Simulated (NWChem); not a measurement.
## C$_{4}$H$_{14}$AuClP$_{2}$: property calculation (part 1 of 4)

C$_{4}$H$_{14}$AuClP$_{2}$, computed with revPBE0/6-31G*/LANL2DZ, RKS, core potentials lanl2dz ecp (NWChem 7.3.0).

A bond length was changed on purpose from its optimised value.

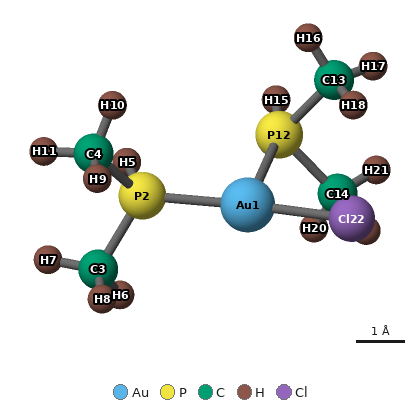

Figure 1. The structure (ball-and-stick view, seen at a tilt; atoms are numbered from 1 in the order of the input). Sticks mark near contacts. Bond lengths as drawn: Au–Cl 2.28 Å, Au–P 2.25 to 2.85 Å, C–H 1.09 Å, C–P 1.82 to 1.83 Å and H–P 1.38 to 1.41 Å.

Input file
```
START geom
TITLE "C4H14AuClP2"
memory 2900 mb

GEOMETRY noautosym nocenter noautoz
Au     0.065320     0.007255    -0.831170
P      1.792250    -0.001255     0.618630
C      2.911220    -1.436805     0.562680
C      2.928080     1.421425     0.567640
H      1.454690    -0.001885     1.960450
H      2.330410    -2.341315     0.740570
H      3.701500    -1.348615     1.308550
H      3.348870    -1.493265    -0.435030
H      3.365410     1.477155    -0.430150
H      2.358050     2.331785     0.750020
H      3.717840     1.320645     1.312470
P     -1.813220    -0.006615     1.318490
C     -2.803560     1.386715     0.652690
C     -2.792260    -1.401385     0.638880
H     -2.409480    -0.015365     2.591300
H     -2.431660     2.327135     1.057050
H     -3.854980     1.260515     0.908040
H     -2.684730     1.386955    -0.430670
H     -2.614420    -1.383670    -0.986130
H     -2.412560    -2.342775     1.033650
H     -3.844610    -1.286435     0.895600
Cl    -1.557050     0.015805    -2.428470
END

BASIS
* library 6-31G* except Au
Au library "lanl2dz ecp"
END

ECP
Au library "lanl2dz ecp"
END

DFT
xc revpbe 0.75 cpbe96 1.0 hfexch 0.25
grid medium
convergence energy 1e-08
direct
iterations 200
mulliken
print low
END

PROPERTY
efieldgrad
esp
octupole
dipole
END

TASK dft property
```

Run as:
```bash
nwchem geom.nw > geom.out
```

Log
```
Northwest Computational Chemistry Package (NWChem) 7.3.0
             --------------------------------------------------------

           Job information
           ---------------

    nwchem branch   = 7.3.0
    use scalapack   = T
    input           = geom.nw
    prefix          = geom.
    data base       = ./geom.db
    status          = startup
    nproc           =        1

           Memory information
           ------------------

    heap     =     95027198 doubles =      725.0 Mbytes
    stack    =     95027195 doubles =      725.0 Mbytes
    global   =    190054400 doubles =     1450.0 Mbytes (distinct from heap & stack)
    total    =    380108793 doubles =     2900.0 Mbytes
    verify   = yes
    hardfail = no

           Directory information
           ---------------------

  0 permanent = .
  0 scratch   = .

                                NWChem Input Module
                                -------------------

                                    C4H14AuClP2
                                    -----------

 Scaling coordinates for geometry "geometry" by  1.889725989
 (inverse scale =  0.529177249)

                             Geometry "geometry" -> ""
                             -------------------------

 Output coordinates in angstroms (scale by  1.889725989 to convert to a.u.)

  No.       Tag          Charge          X              Y              Z
 ---- ---------------- ---------- -------------- -------------- --------------
    1 Au                  79.0000     0.06532000     0.00725500    -0.83117000
    2 P                   15.0000     1.79225000    -0.00125500     0.61863000
    3 C                    6.0000     2.91122000    -1.43680500     0.56268000
    4 C                    6.0000     2.92808000     1.42142500     0.56764000
    5 H                    1.0000     1.45469000    -0.00188500     1.96045000
    6 H                    1.0000     2.33041000    -2.34131500     0.74057000
    7 H                    1.0000     3.70150000    -1.34861500     1.30855000
    8 H                    1.0000     3.34887000    -1.49326500    -0.43503000
    9 H                    1.0000     3.36541000     1.47715500    -0.43015000
   10 H                    1.0000     2.35805000     2.33178500     0.75002000
   11 H                    1.0000     3.71784000     1.32064500     1.31247000
   12 P                   15.0000    -1.81322000    -0.00661500     1.31849000
   13 C                    6.0000    -2.80356000     1.38671500     0.65269000
   14 C                    6.0000    -2.79226000    -1.40138500     0.63888000
   15 H                    1.0000    -2.40948000    -0.01536500     2.59130000
   16 H                    1.0000    -2.43166000     2.32713500     1.05705000
   17 H                    1.0000    -3.85498000     1.26051500     0.90804000
   18 H                    1.0000    -2.68473000     1.38695500    -0.43067000
   19 H                    1.0000    -2.61442000    -1.38367000    -0.98613000
   20 H                    1.0000    -2.41256000    -2.34277500     1.03365000
   21 H                    1.0000    -3.84461000    -1.28643500     0.89560000
   22 Cl                  17.0000    -1.55705000     0.01580500    -2.42847000

      Atomic Mass
      -----------

      Au               196.966600
      P                 30.973760
      C                 12.000000
      H                  1.007825
      Cl                34.968850

 Effective nuclear repulsion energy (a.u.)    1748.3496695131

            Nuclear Dipole moment (a.u.)
            ----------------------------
        X                 Y               Z
 ---------------- ---------------- ----------------
   -38.0570216087     0.8207930345  -100.3114931724

            XYZ format geometry
            -------------------
    22
 geometry
 Au                    0.06532000     0.00725500    -0.83117000
 P                     1.79225000    -0.00125500     0.61863000
 C                     2.91122000    -1.43680500     0.56268000
 C                     2.92808000     1.42142500     0.56764000
 H                     1.45469000    -0.00188500     1.96045000
 H                     2.33041000    -2.34131500     0.74057000
 H                     3.70150000    -1.34861500     1.30855000
 H                     3.34887000    -1.49326500    -0.43503000
 H                     3.36541000     1.47715500    -0.43015000
 H                     2.35805000     2.33178500     0.75002000
 H                     3.71784000     1.32064500     1.31247000
 P                    -1.81322000    -0.00661500     1.31849000
 C                    -2.80356000     1.38671500     0.65269000
 C                    -2.79226000    -1.40138500     0.63888000
 H                    -2.40948000    -0.01536500     2.59130000
 H                    -2.43166000     2.32713500     1.05705000
 H                    -3.85498000     1.26051500     0.90804000
 H                    -2.68473000     1.38695500    -0.43067000
 H                    -2.61442000    -1.38367000    -0.98613000
 H                    -2.41256000    -2.34277500     1.03365000
 H                    -3.84461000    -1.28643500     0.89560000
 Cl                   -1.55705000     0.01580500    -2.42847000

 ==============================================================================
                                internuclear distances
 ------------------------------------------------------------------------------
       center one      |      center two      | atomic units |  angstroms
 ------------------------------------------------------------------------------
    2 P                |   1 Au               |     4.26102  |     2.25483
    3 C                |   2 P                |     3.44118  |     1.82100
    4 C                |   2 P                |     3.44155  |     1.82119
    5 H                |   2 P                |     2.61468  |     1.38363
    6 H                |   3 C                |     2.05895  |     1.08955
    7 H                |   3 C                |     2.06027  |     1.09025
    8 H                |   3 C                |     2.06158  |     1.09094
    9 H                |   4 C                |     2.06140  |     1.09085
   10 H                |   4 C                |     2.05881  |     1.08947
   11 H                |   4 C                |     2.06028  |     1.09025
   13 C                |  12 P                |     3.46672  |     1.83451
   14 C                |  12 P                |     3.46690  |     1.83460
   15 H                |  12 P                |     2.65616  |     1.40558
   16 H                |  13 C                |     2.05816  |     1.08913
   17 H                |  13 C                |     2.05851  |     1.08932
   18 H                |  13 C                |     2.05953  |     1.08986
   20 H                |  14 C                |     2.05818  |     1.08914
   21 H                |  14 C                |     2.05847  |     1.08929
   22 Cl               |   1 Au               |     4.30241  |     2.27674
 ------------------------------------------------------------------------------
                         number of included internuclear distances:         19
 ==============================================================================

 ==============================================================================
                                 internuclear angles
 ------------------------------------------------------------------------------
        center 1       |       center 2       |       center 3       |  degrees
 ------------------------------------------------------------------------------
    2 P                |   1 Au               |  22 Cl               |   175.46
    1 Au               |   2 P                |   3 C                |   116.99
    1 Au               |   2 P                |   4 C                |   117.17
    1 Au               |   2 P                |   5 H                |   115.89
    3 C                |   2 P                |   4 C                |   103.40
    3 C                |   2 P                |   5 H                |   100.33
    4 C                |   2 P                |   5 H                |   100.35
    2 P                |   3 C                |   6 H                |   108.78
    2 P                |   3 C                |   7 H                |   111.14
    2 P                |   3 C                |   8 H                |   108.39
    6 H                |   3 C                |   7 H                |   109.99
    6 H                |   3 C                |   8 H                |   108.68
    7 H                |   3 C                |   8 H                |   109.82
    2 P                |   4 C                |   9 H                |   108.39
    2 P                |   4 C                |  10 H                |   108.77
    2 P                |   4 C                |  11 H                |   111.13
    9 H                |   4 C                |  10 H                |   108.67
    9 H                |   4 C                |  11 H                |   109.83
   10 H                |   4 C                |  11 H                |   109.99
   13 C                |  12 P                |  14 C                |    98.91
   13 C                |  12 P                |  15 H                |    95.99
   14 C                |  12 P                |  15 H                |    95.99
   12 P                |  13 C                |  16 H                |   109.68
   12 P                |  13 C                |  17 H                |   110.36
   12 P                |  13 C                |  18 H                |   107.58
   16 H                |  13 C                |  17 H                |   110.03
   16 H                |  13 C                |  18 H                |   109.37
   17 H                |  13 C                |  18 H                |   109.77
   12 P                |  14 C                |  20 H                |   109.68
   12 P                |  14 C                |  21 H                |   110.37
   20 H                |  14 C                |  21 H                |   110.03
 ------------------------------------------------------------------------------
                            number of included internuclear angles:         31
 ==============================================================================

 **** WARNING Zero Coefficient **** on atom "              Au"
 angular momentum value: 0  standard basis set name: "lanl2dz ecp"
 input line that generated warning:
  1199:       0.2826000              0.0000000              1.3064399

 Summary of "ao basis" -> "" (cartesian)
 ------------------------------------------------------------------------------
       Tag                 Description            Shells   Functions and Types
 ---------------- ------------------------------  ------  ---------------------
 Au                       lanl2dz ecp                8       24   3s3p2d
 *                           6-31G*                all atoms except Au

                 ECP       "ecp basis" -> "" (cartesian)
                -----
  [basis functions not shown]

                                 NWChem DFT Module
                                 -----------------

                                    C4H14AuClP2

                      Basis "ao basis" -> "ao basis" (cartesian)
                      -----
  [basis functions not shown]

 Summary of "ao basis" -> "ao basis" (cartesian)
 ------------------------------------------------------------------------------
       Tag                 Description            Shells   Functions and Types
 ---------------- ------------------------------  ------  ---------------------
 Au                       lanl2dz ecp                8       24   3s3p2d
 P                           6-31G*                  8       19   4s3p1d
 C                           6-31G*                  6       15   3s2p1d
 H                           6-31G*                  2        2   2s
 Cl                          6-31G*                  8       19   4s3p1d

  Caching 1-el integrals
   Time after variat. SCF:      2.2

     ---------------------------------------------
      Total Density - Mulliken Population Analysis
     ---------------------------------------------

    Atom       Charge   Shell Charges
 -----------   ------   -------------------------------------------------------
    1 Au  19    19.29   2.07  0.23  0.54  5.99  0.34  0.03  9.15  0.93
    2 P   15    14.33   2.00  2.00  5.98  1.03  2.10  0.33  0.75  0.16
    3 C    6     6.81   2.00  0.71  2.04  0.70  1.32  0.04
    4 C    6     6.81   2.00  0.71  2.04  0.70  1.32  0.04
    5 H    1     0.89   0.46  0.43
    6 H    1     0.74   0.46  0.28
    7 H    1     0.74   0.46  0.28
    8 H    1     0.74   0.46  0.28
    9 H    1     0.74   0.46  0.28
   10 H    1     0.74   0.46  0.28
   11 H    1     0.74   0.46  0.28
   12 P   15    14.75   2.00  2.00  5.98  1.14  2.20  0.46  0.84  0.13
   13 C    6     6.86   2.00  0.71  2.06  0.70  1.35  0.04
   14 C    6     6.73   2.00  0.70  1.87  0.77  1.37  0.03
   15 H    1     0.91   0.46  0.45
   16 H    1     0.75   0.46  0.29
   17 H    1     0.75   0.46  0.29
   18 H    1     0.74   0.46  0.28
   19 H    1     0.83   0.31  0.52
   20 H    1     0.77   0.47  0.30
   21 H    1     0.78   0.47  0.31
   22 Cl  17    17.55   2.00  2.00  5.98  1.38  3.75  0.57  1.86  0.01
   Time prior to 1st pass:      2.2

           Memory utilization after 1st SCF pass:
           Heap Space remaining (MW):       50.09            50088814
          Stack Space remaining (MW):       95.03            95025628
```

The NWChem run behind this (22 atoms in its input) took 1.8 min on one thread of Intel Xeon Platinum 8488C (Sapphire Rapids). The host was shared with other jobs, which can slow a run.
